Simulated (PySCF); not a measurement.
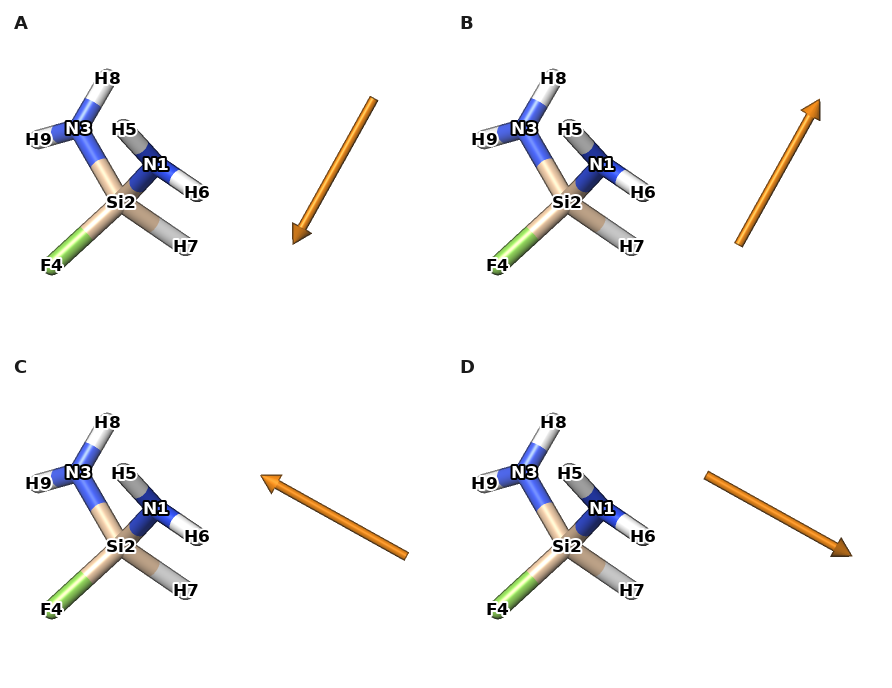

The same molecule four times, each with an arrow. The geometry was computed by an optimisation with PBE0-D3(BJ)/def2-SVP. No frequency run is at hand to confirm it as a minimum. Method: B3LYP/pcJ-1, gas phase (PySCF 2.14.0).

Question: Which arrow points along the dipole moment, from the negative to the positive end?

Answer: B. The dipole moment is 2.10 D; it points from the side of F4 to the side of H8 (the outermost atoms at the two ends).

Run time: the B3LYP/pcJ-1 indirect spin-spin coupling run behind this (9 atoms in its input) took 20 s (wall time) on one thread (processor not recorded).
